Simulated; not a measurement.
**From PBEsol to G0W0: Ge3H2 (hydrogen-terminated (001) film, symmetric dihydride, 6 layers)**

How far does one-shot GW move the PBEsol gap of Ge3H2 (hydrogen-terminated (001) film, symmetric dihydride, 6 layers)?

Method: PBEsol, then G0W0 on it, plane waves, PAW.

### Step 1. The starting structure

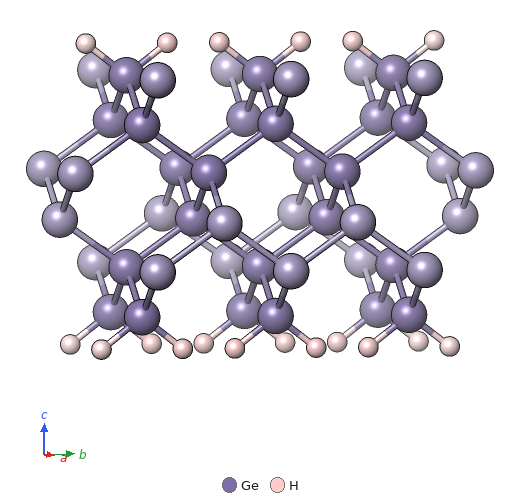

The cell as given, from the side, with the c axis up (germanium purple, hydrogen pink). 1×2×1 cells are drawn. Some periodic images of atoms are drawn too.

The cell holds 10 atoms: 6 Ge and 4 H. Its edges and angles: a = 4.001 Å, b = 4.001 Å, c = 40.900 Å, α = 90.0°, β = 90.0°, γ = 90.0°. It derives from Ge. Vacuum lies along c.

The structure was relaxed with PBEsol (ions only). The runs that relaxed it are not among those shown. The Coulomb interaction is cut off across the vacuum.

The logs state that the PAW files were generated under PBE.

### Step 2. The PBEsol band structure

Levels along a band path and on the mesh show where this functional puts the band edges.

This step: DFT, PBEsol, plane waves, PAW; PAW set soft_1.

The input, input.yaml:

```yaml
crystal:
  lattice:
    - [4.000810168, 0.0, 0.0]
    - [0.0, 4.000810168, 0.0]
    - [0.0, 0.0, 40.9]
  atoms:
    - { symbol: Ge, position: [0.0, 0.0, 0.4145041063] }
    - { symbol: Ge, position: [0.5, 0.0, 0.4482977143] }
    - { symbol: Ge, position: [0.5, 0.5, 0.4827847424] }
    - { symbol: Ge, position: [0.0, 0.5, 0.5172152576] }
    - { symbol: Ge, position: [0.0, 0.0, 0.5517022857] }
    - { symbol: Ge, position: [0.5, 0.0, 0.5854958937] }
    - { symbol: H, position: [0.0, 0.6953362577, 0.3916264296] }
    - { symbol: H, position: [1.0, 0.3046637423, 0.3916264296] }
    - { symbol: H, position: [0.5, 0.6953362577, 0.6083735704] }
    - { symbol: H, position: [0.5, 0.3046637423, 0.6083735704] }
  periodic: [true, true, false]
kpoints:
  mp_grid: { grid: [6, 6, 1] }
  band_path:
    path: [[0, 0, 0], [0.5, 0, 0], [0.5, 0.5, 0], [0, 0.5, 0], [0, 0, 0]]
    npoints: 10
hamiltonian:
  xc: pbesol
  pseudopotentials: { kind: paw, paw: { folder: soft_1 }, xc_functional: pbe }
scf:
  occupations: { method: fermi_dirac, width: 0.02 }
  n_extra_bands: 7
output:
  eigenvalues: true
  write_density: true
  write_potential: true
  elf: true
  volumetric_format: npy
```

Started as:

```bash
> dft run input.yaml --threads 3 --pin off --max-ram 92160MiB --backend cuda --events-out ev --progress --plain --runs-dir out --devices 1 --max-vram 13GiB
```

Numbers of over 12 decimals in the logs are rounded to 6 here.

Output:

```text
scf.n_extra_bands = 7 over 44 filled bands (N_el = 88.0): the run solves 51 bands
GPUs: using 1 of 1 available (devices: 1).
Engine: dft, x86_64-unknown-linux-gnu
Pseudopotentials: kind: paw
Pseudopotential: Ge, paw, valence charge 14, recommended cutoff 420 eV (normal), soft_1/Ge.paw
Pseudopotential: H, paw, valence charge 1, recommended cutoff 420 eV (normal), soft_1/H.paw
Functional definition: PBEsol
  exchange = pbesol_x
  correlation = pbesol_c
device memory: the entry about to start is reckoned to put 6.3 GiB on a device that reports 55.8 GiB free (of which the cap on the GPU budget leaves the run 13.0 GiB)
GPU FFT provider: cuFFT
GPU libraries: cuBLAS 13.8.2, cuFFT 12.4.0, cuSOLVER 12.3.4
Crystal: 10 atoms, lattice volume = 654.665 Å³
Basis set: ecut = 420 eV, 12809 PW (Γ)
Bands: 51, of which v1, the nominal top of the filled ones, is band 44 counted from 1 (43 counted from 0)
Symmetry: 8 space group operations
Space group: Pmma (ITA 51), of the structure as read, at distance tolerance 8.7e-5 Å
k-points: 16 of 36
Non-local potential: Ge, projectors of the file, l = 0: 2, l = 1: 2, l = 2: 3, l = 3: 1
Non-local potential: H, projectors of the file, l = 0: 2, l = 1: 1
PAW form: soft (Blöchl's): semilocal exchange-correlation on the pseudo side does not see the compensation charge
PAW frozen core: Ge, regenerated for the run's functional, and the local potential with it (the file was generated under x = pbe(κ = 0.804, μ = 0.219515), c = pbe(β = 0.066725))
PAW one-centre angular grid: Ge, 590 points (default); XC on 64 Gauss nodes
PAW one-centre angular grid: H, 110 points (default); XC on 64 Gauss nodes
Initial density: superposition of atomic densities (neutral atoms: chi_scale 0, normalization atom)
Initial wavefunctions: pseudopotential atomic-orbital guess
GPU buffer pool allocated for 209952 grid points (all kernels)
GPU transforms: local potential and band sums: pruned to the plane-wave sphere, on 27×27×288
Functional: x = pbesol(κ = 0.804, μ = 0.123457), c = pbesol(β = 0.046)
SCF iter   1: F=—  HF=-25583.366107 eV  |F-HF|=—  |Δ(HF+E_count)|=         —  Δρ=2.63e-2  dr2=3.84e0  ethr=3.10e-3  ⟨swp⟩=12.6  Hψ=3793  notcnv=0
preconditioner: auto → Resta (q_TF=auto, 1.953 Å⁻¹)  ε∞=1.4  [insulator: Δε(μ)=1.288 eV  Ē_g=21.342 eV  σ=0.020 eV  W_gap=1.00  n_scr=84 (ndim 8)  ℏωp=13.6 eV  f_vac=0.717  D(μ)=0.00/eV (n_scr^D=0)  ε∞_Penn≈1.4  vacuum switching on, ρ_ref=3.3e-2 e/Å³]
SCF iter   2: F=—  HF=-25582.485669 eV  |F-HF|=—  |Δ(HF+E_count)|=   8.80e-1  Δρ=1.11e-2  dr2=8.56e-1  ethr=3.10e-3  ⟨swp⟩=3.2  Hψ=1232  notcnv=0  defer=39
SCF iter   3: F=—  HF=-25582.605019 eV  |F-HF|=—  |Δ(HF+E_count)|=   1.19e-1  Δρ=5.30e-3  dr2=1.88e0  ethr=9.73e-4  ⟨swp⟩=5.2  Hψ=1546  notcnv=0  defer=38
SCF iter   4: F=—  HF=-25582.291181 eV  |F-HF|=—  |Δ(HF+E_count)|=   3.14e-1  Δρ=1.31e-3  dr2=8.90e-3  ethr=9.73e-4  ⟨swp⟩=3.9  Hψ=1253  notcnv=0  defer=40
SCF iter   5: F=—  HF=-25582.290252 eV  |F-HF|=—  |Δ(HF+E_count)|=   9.29e-4  Δρ=4.60e-4  dr2=6.24e-4  ethr=1.01e-5  ⟨swp⟩=3.4  Hψ=1316  notcnv=0  defer=40
SCF iter   6: F=—  HF=-25582.290570 eV  |F-HF|=—  |Δ(HF+E_count)|=   3.18e-4  Δρ=8.53e-5  dr2=3.23e-5  ethr=7.09e-7  ⟨swp⟩=3.6  Hψ=1696  notcnv=0  defer=40
SCF iter   7: F=—  HF=-25582.290814 eV  |F-HF|=—  |Δ(HF+E_count)|=   2.44e-4  Δρ=2.15e-5  dr2=2.49e-6  ethr=3.67e-8  ⟨swp⟩=2.6  Hψ=1518  notcnv=0  defer=40
SCF iter   8: F=—  HF=-25582.290815 eV  |F-HF|=—  |Δ(HF+E_count)|=   7.16e-7  Δρ=7.28e-6  dr2=2.69e-7  ethr=2.83e-9  ⟨swp⟩=3.0  Hψ=1649  notcnv=0  defer=40
SCF iter   9: F=-25582.290815 eV  HF=-25582.290815 eV  |F-HF|=3.79e-9  |Δ(HF+E_count)|=   3.15e-7  Δρ=1.43e-6  dr2=9.51e-9  ethr=1.14e-10  ⟨swp⟩=14.9  Hψ=3522  notcnv=0
SCF 1 converged in 9 iterations: F = -25582.290815 eV  dr2 = 9.51e-9
  greatest PAW one-centre occupation: 0.998 electrons in one spin orbital (limit 2), on the Ge atom at site 5 (counted from 0), in its partial waves of l = 2
device memory: the entry about to start is reckoned to put 4.7 GiB on a device that reports 48.1 GiB free (of which the cap on the GPU budget leaves the run 13.0 GiB)
NSCF: frozen V_eff on 41 k-points
WARN: The output density's exchange-correlation potential varies sharply where the density is thin. Do not read a vacuum level from v_tot or v_xc, or from such a field of the output density. On a cell that repeats whose density bears no net charge and no dipole along the vacuum's axis use v_es (v_loc + v_h of the components); under efield.dipole_correction with no amplitude use v_es + v_field, which holds any externa [...]
SCF converged after 9 iterations
Free energy (F): -25582.290815 eV
Harris-Foulkes:  -25582.290815 eV  (|F-HF|=3.79e-9)
Internal energy: -25582.290815 eV  (E = F + TS)
E sigma→0 (E₀):  -25582.290815 eV
Fermi energy:    -4.128438 eV
--- Per-component energies (eV) ---
  E_band       = -1997.967774
  E_kinetic    = 610.480078
  E_local      = -332816.289123  (includes V_loc(G=0)·N_el)
  E_nonlocal   = 1322.497990
  E_hartree    = 165540.100432
  E_xc         = -460.351987
  E_vxc        = -434.991181  (∫ρ·V_xc dr)
  E_paw        = -11840.467770  (= ΣΔE_a)
  E_vpaw       = -1759.868470  (= ΣTr[D̂ρ^β])
  E_aug_tail   = -0.003594  (compensation charges beyond the density's cutoff)
  E_ewald      = 152056.235533
  E_core_change = 5.507627  (= ΣΔE_core)
  E_smearing   = -0.000000  (= −TS)
  E_closure    = 0.000000  (closes the sum)
  Σ components = -25582.290815   (vs F -25582.290815, Δ=0.00e0)
--- Band table (eV; the first three rows and the last of 16) ---
  k-point 0: bands = [... 40 lower, -5.9854, -5.8774, -4.7613, -4.7482, -3.5188, -3.2591, -3.0565, -2.3413, ... 3 higher]
  k-point 1: bands = [... 40 lower, -6.1971, -5.8714, -5.2655, -4.8010, -3.0322, -2.8165, -2.6678, -1.6471 (-1.6471°), ... 3 higher]
  k-point 2: bands = [... 40 lower, -6.2202, -5.8187, -5.6178, -5.0284, -3.0921, -2.9290, -2.4593, -1.0166, ... 3 higher]
  k-point 15: bands = [... 40 lower, -7.6320, -7.6320, -7.2651, -7.2651, -2.8043, -2.8043, -2.1822, -2.1822, ... 3 higher]
  ° read free of the cell's end (the report's vacuum.weakly_bound_levels)
```

The job ended after 17 s (1 × NVIDIA H100 80GB HBM3 (shared by 6 runs) with 3 threads of AMD EPYC 7R13 (Zen 3), shared host; peak memory 1.2 GiB; 19 s of CPU time).

The column dr2 measures how far the density is from self-consistency, as an energy; F and HF (Harris–Foulkes) agree once it is small.

Numbers from this step:

| Item | Value |
| --- | --- |
| filled bands | 44 |
| gap | 1.229 eV |
| valence top at | Γ |
| conduction bottom at | Γ |
| least direct gap | 1.229 eV |
| cell height | 40.9 Å |
| thickness between outer atoms | 8.865 Å |
| ionisation potential (top face) | 4.748 eV |
| electron affinity (top face) | 3.519 eV |

Over mesh and path the gap is 1.229 eV, direct, at k = Γ. The program's warnings for this run: xc potential rough in thin density.

The electronic bands at the labelled points (eV, zero at the top of the highest nominally filled band):

| point | band 41 | band 42 | band 43 | band 44 | band 45 | band 46 | band 47 | band 48 |
| --- | --- | --- | --- | --- | --- | --- | --- | --- |
| Γ | -1.24 | -1.13 | -0.01 | 0.00 | 1.23 | 1.49 | 1.69 | 2.41 |
| X | -1.63 | -1.63 | -0.82 | -0.82 | 1.50 | 1.50 | 3.48 | 3.48 |
| S | -2.88 | -2.88 | -2.52 | -2.52 | 1.94 | 1.94 | 2.57 | 2.57 |
| Y | -1.14 | -0.84 | -0.78 | -0.73 | 1.30 | 1.94 | 2.57 | 3.75 |
| Γ | -1.24 | -1.13 | -0.01 | 0.00 | 1.23 | 1.49 | 1.69 | 2.41 |

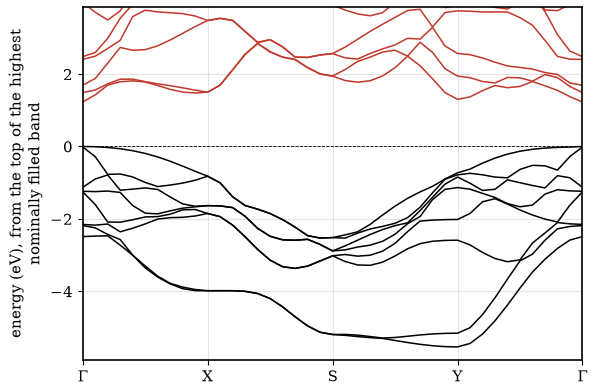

Electronic bands along the path; lines of filled and empty bands in two colours.

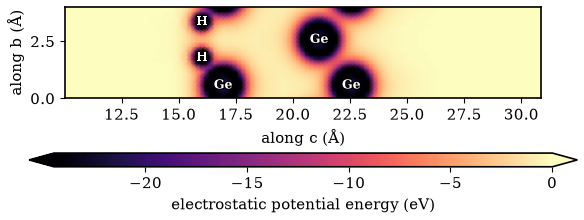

Electrostatic potential energy in the cb plane at fractional x = 0.000, with atoms of Ge and H within 0.2 Å of it. With pseudopotentials it is smooth inside the atoms' cores, unlike the true potential. The map starts off the cell's origin, so that atoms lie inside it. The far vacuum is left out of the map.

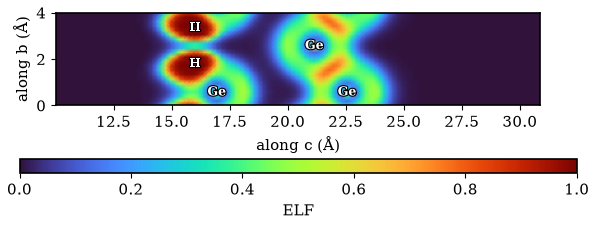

ELF in the cb plane at fractional x = 0.000, with atoms of Ge and H within 0.2 Å of it. It is the smooth field of the valence electrons, not physical close to the nuclei. The map starts off the cell's origin, so that atoms lie inside it. The far vacuum is left out of the map.

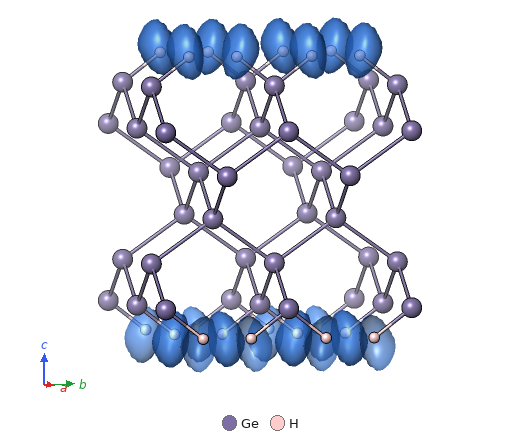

Surface of ELF = 0.85. 2×2×1 cells are drawn.

### Step 3. G0W0 on the 4×4×1 mesh

G0W0 replaces the xc potential by a self-energy built once from the orbitals of the start. Levels are corrected in the window of bands that the input names, at points of the mesh.

This step: G0W0 on PBEsol, plane waves, PAW; PAW set soft_1.

input.yaml, the sections that differ from step 2:

```yaml
kpoints:
  mp_grid: { grid: [4, 4, 1] }
scf:
  occupations: { method: fixed }
  convergence: { dr2_threshold: 1.0e-10 }
gw:
  n_empty_bands: 965
  ecut_chi: 75.0
  qp_bands: [v3, c3]
  qp_kpoints: band_edges
  screening: { model: contour_deformation }
# crystal, hamiltonian: as in step 2
# output: removed
```

Output:

```text
GPUs: using 1 of 1 available (devices: 1).
[...]
GPU FFT provider: cuFFT
GPU libraries: cuBLAS 13.8.2, cuFFT 12.4.0, cuSOLVER 12.3.4
Crystal: 10 atoms, lattice volume = 654.665 Å³
Basis set: ecut = 420 eV, 12809 PW (Γ)
Bands: 54, of which v1, the nominal top of the filled ones, is band 44 counted from 1 (43 counted from 0)
Symmetry: 8 space group operations
[...]
k-points: 9 of 16
[...]
GPU buffer pool allocated for 209952 grid points (all kernels)
[...]
SCF iter   1: F=—  HF=-25583.161199 eV  |F-HF|=—  |Δ(HF+E_count)|=         —  Δρ=2.65e-2  dr2=3.91e0  ethr=3.10e-3  ⟨swp⟩=5.8  Hψ=1727  notcnv=0  defer=68
[...]
SCF iter  11: F=-25582.070505 eV  HF=-25582.070505 eV  |F-HF|=5.82e-11  |Δ(HF+E_count)|=  2.26e-10  Δρ=1.06e-7  dr2=5.57e-11  ethr=1.00e-12  ⟨swp⟩=18.1  Hψ=2627  notcnv=0
SCF 1 converged in 11 iterations: F = -25582.070505 eV  dr2 = 5.57e-11
[...]
NSCF: frozen V_eff on 9 k-points
the band table was solved once the SCF had ended and its energy, with any forces and stress, was formed, with the checks that follow a solve (2333 applications of the Hamiltonian). They found nothing against the state; the energy, forces and stress were not computed again (output.eigenvalues in the input reference)
[...]
G₀W₀ screening: q 1/9
[... further progress lines ...]
SCF converged after 11 iterations
Free energy (F): -25582.070505 eV
[...]
Internal energy: -25582.070505 eV  (E = F + TS)
E sigma→0 (E₀):  -25582.070505 eV
Fermi energy:    -4.710460 eV
[...]
--- Band table (eV; the first three rows and the last of 9) ---
  k-point 0: bands = [... 40 lower, -5.9518, -5.8471, -4.7241, -4.7105, -3.4887, -3.2261, -3.0224, -2.3123, ... 6 higher]
  k-point 1: bands = [... 40 lower, -6.3820, -5.7158, -5.3483, -4.8411, -3.0594, -2.8189, -2.5339, -1.1591 (-1.1591°), ... 6 higher]
  k-point 2: bands = [... 40 lower, -5.8526, -5.5501, -5.4976, -5.4405, -3.4109, -2.7758, -2.1511, -0.9707, ... 6 higher]
  k-point 8: bands = [... 40 lower, -7.5942, -7.5942, -7.2345, -7.2345, -2.7729, -2.7729, -2.1497, -2.1497, ... 6 higher]
  ° read free of the cell's end (the report's vacuum.weakly_bound_levels)
--- G₀W₀: contour deformation, 7 samples at zero and on the imaginary axis and 2 off it, 16 q-points, 965 empty bands' worth ---
  eigenvalues of the whole cell's RPA ε∞ on this k-mesh (on a slab, of 1 + 4πα/V) = 1.2154, 6.5220, 6.5982; static W/v taken at q = 0 is 0.340702
  bands read: the sum over 1009 bands ends inside a degenerate multiplet in 3 slots, whose members it reads at an even weight; the widest, k=6: bands 1009 to 1010 (counted from 1) at 1/2 each
  gw.qp_kpoints: band_edges: 6 of 9 stored k-points solved, in 1 pass; an edge of the gap read off the rows below is read off those points alone
    valence top: of the k-points left out ik 4 came nearest to being solved in a further pass, in band 44 (counted from 1, as in the quasiparticle table): it holds the edge there only if its correction is more favourable than any solved in that band by at least 1.081 eV; those differ by 0.163 eV
    conduction bottom: of the k-points left out ik 5 came nearest to being solved in a further pass, in band 45 (counted from 1, as in the quasiparticle table): it holds the edge there only if its correction is more favourable than any solved in that band by at least 0.702 eV; those differ by 0.246 eV
    ik  band        ε_KS         Σx   Σc(E_QP)       V_xc       Z   E_QP_lin       E_QP  E_QP is
     0    42     -5.8471   -15.2115     1.1107   -13.8472  0.7285    -6.1030    -6.1006  root
     0    43     -4.7241   -15.2354     0.9895   -13.9191  0.7354    -5.0546    -5.0509  root
     0    44     -4.7105   -15.7444     1.2349   -14.0990  0.7340    -5.1271    -5.1209  root
     0    45     -3.4887    -9.3489    -3.5086   -13.3142  0.7451    -3.0241    -3.0321  root
     0    46     -3.2261    -7.4594    -3.6283   -11.3398  0.7445    -2.9717    -2.9740  root
     0    47     -3.0224    -8.8257    -3.6552   -12.8886  0.7431    -2.6085    -2.6148  root
     1    42     -5.7158   -15.3012     1.4238   -13.4497  0.7205    -6.1475    -6.1434  root
     1    43     -5.3483   -15.2930     1.2512   -13.6419  0.7313    -5.7542    -5.7482  root
     1    44     -4.8411   -15.4251     1.0766   -14.0071  0.7340    -5.1867    -5.1825  root
     1    45     -3.0594    -8.5791    -3.5474   -12.5324  0.7431    -2.6471    -2.6535  root
     1    46     -2.8189    -7.9125    -3.6997   -11.9145  0.7412    -2.5133    -2.5167  root
     1    47     -2.5339    -9.7150    -3.6661   -13.8539  0.7369    -2.0510    -2.0611  root
     2    42     -5.5501   -15.3767     1.3538   -13.6564  0.7293    -5.9215    -5.9165  root
     2    43     -5.4976   -15.4625     1.3674   -13.6800  0.7250    -5.9203    -5.9127  root
     2    44     -5.4405   -15.5168     1.3549   -13.7529  0.7263    -5.8564    -5.8495  root
     2    45     -3.4109    -9.1288    -3.4731   -12.9958  0.7431    -3.0114    -3.0171  root
     2    46     -2.7758    -9.5338    -3.5736   -13.5523  0.7393    -2.3231    -2.3310  root
     2    47     -2.1511    -8.5325    -3.9223   -12.9100  0.7312    -1.6841    -1.6958  root
     3    42     -5.8583   -15.9626     1.8395   -13.5621  0.7165    -6.4276    -6.4192  root
     3    43     -5.7069   -14.5545     1.0889   -13.1439  0.7297    -6.0326    -6.0287  root
     3    44     -4.9008   -15.7021     1.2506   -14.0547  0.7328    -5.3035    -5.2977  root
     3    45     -2.9323    -8.3137    -3.6897   -12.3620  0.7427    -2.5688    -2.5736  root
     3    46     -2.9216    -9.4304    -3.6798   -13.5711  0.7401    -2.4525    -2.4608  root
     3    47     -2.0432    -7.3612    -3.7271   -11.4360  0.7420    -1.6905    -1.6955  root
     6    42     -6.3594   -16.9153     2.5361   -13.5917  0.7084    -7.1838    -7.1469  root
     6    43     -5.5274   -15.3873     1.3479   -13.6638  0.7286    -5.9084    -5.9030  root
     6    44     -5.5274   -15.3873     1.3479   -13.6638  0.7286    -5.9084    -5.9030  root
     6    45     -3.2132    -9.0824    -3.5773   -13.0866  0.7439    -2.7794    -2.7863  root
     6    46     -3.2132    -9.0824    -3.5773   -13.0866  0.7439    -2.7794    -2.7863  root
     6    47     -1.2384    -7.7364    -4.0400   -12.2278  0.7307    -0.7784    -0.7871  root
     8    42     -7.5942   -14.6153     1.9790   -12.2267  0.7044    -8.0121    -8.0038  root
     8    43     -7.2345   -15.1816     2.0437   -12.6339  0.7052    -7.7510    -7.7385  root
     8    44     -7.2345   -15.1816     2.0437   -12.6339  0.7052    -7.7510    -7.7385  root
     8    45     -2.7729    -6.8273    -3.6023   -10.6402  0.7464    -2.5608    -2.5623  root
     8    46     -2.7729    -6.8273    -3.6023   -10.6402  0.7464    -2.5608    -2.5623  root
     8    47     -2.1497    -7.3705    -3.7174   -11.3417  0.7434    -1.8936    -1.8959  root
```

Elapsed: 55 s, on 1 × NVIDIA H100 80GB HBM3 (shared by 6 runs) with 3 threads; peak memory 4.9 GiB.

This step gave:

* bands summed: 1009
* plane waves in the screening matrix: 925
* q-points in the mesh: 16
* G0W0 gap over the corrected points: 2.019 eV
* k of the valence top: 0, 0, 0
* k of the conduction bottom: 0, 0, 0
* starting gap on the mesh: 1.222 eV
* Z at the valence top: 0.7354
* Z at the conduction bottom: 0.7451
* least direct G0W0 gap over the corrected points: 2.019 eV

Over 6 of 9 irreducible mesh points the G0W0 gap is 2.019 eV, direct, at k = Γ. The PBEsol gap of this run on the mesh is 1.222 eV. Other states bound it: the two that bound the G0W0 gap lie 1.235 eV apart in PBEsol, so state for state the correction is 2.019 − 1.235 = +0.784 eV, while gap against gap it is 2.019 − 1.222 = +0.797 eV. The start of this run differs from the step before in mesh (6×6×1 and 4×4×1).

Labels follow the order of the start: v1 is the top filled band, c1 the lowest empty one; levels that stay degenerate share a row, the window can cut a multiplet, doubted levels are not marked in this list, bands outside the window were not corrected, and the list may be a part of the corrected levels. Levels before and after the correction, in eV, zero at the valence-band top of each column:

|  | conduction bottom | valence top |
| --- | --- | --- |
| Kohn-Sham | 1.22 | 0.00 |
| G0W0 | 2.02 | 0.00 |

|  | level | occupation | energy (eV) |
| --- | --- | --- | --- |
| Kohn-Sham | Γ v3 | 2 | -1.137 |
| Kohn-Sham | Γ v2 | 2 | -0.014 |
| Kohn-Sham | Γ v1 | 2 | 0.000 |
| Kohn-Sham | Γ c1 | 0 | 1.222 |
| Kohn-Sham | Γ c2 | 0 | 1.484 |
| Kohn-Sham | Γ c3 | 0 | 1.688 |
| G0W0 | Γ v3 | 2 | -1.050 |
| G0W0 | Γ v2 | 2 | 0.000 |
| G0W0 | Γ v1 | 2 | -0.070 |
| G0W0 | Γ c1 | 0 | 2.019 |
| G0W0 | Γ c2 | 0 | 2.077 |
| G0W0 | Γ c3 | 0 | 2.436 |

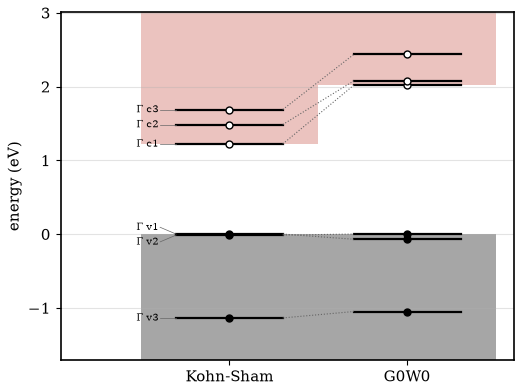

Levels before and after the correction. Shaded: valence and conduction bands. Filled marks are occupied levels, open marks empty ones.

The parts of the quasiparticle energy for the two states that bound the G0W0 gap, in eV on the run's own scale (QP = start + Σx + Σc − Vxc, with Σc at the quasiparticle energy):

| edge | k | band | start | Σx | Σc | Vxc | Z | QP |
| --- | --- | --- | --- | --- | --- | --- | --- | --- |
| valence top | Γ | 43 | −4.724 | −15.235 | 0.990 | −13.919 | 0.735 | −5.051 |
| conduction bottom | Γ | 45 | −3.489 | −9.349 | −3.509 | −13.314 | 0.745 | −3.032 |

(Continued in part 2 of 2.)

[Paths, hosts, dates, memory and timing lines, banners, echoed tables and standing remarks are left out of the program output.]

[Logs are printed without paths, hosts, clocks, repeated set-up lines and the standing remarks that a program may print on its own settings, such as how far it seeks lower states.]

[Runs of the session that timed out or met a known fault of the program may be left out.]

[Cells called generated may have been cut or substituted from an entry of the Crystallography Open Database or the Materials Project.]

[Hosts, paths, dates, database ids (printed as entryN), source tags and the programs' standing remarks are cut or masked in the printed files.]
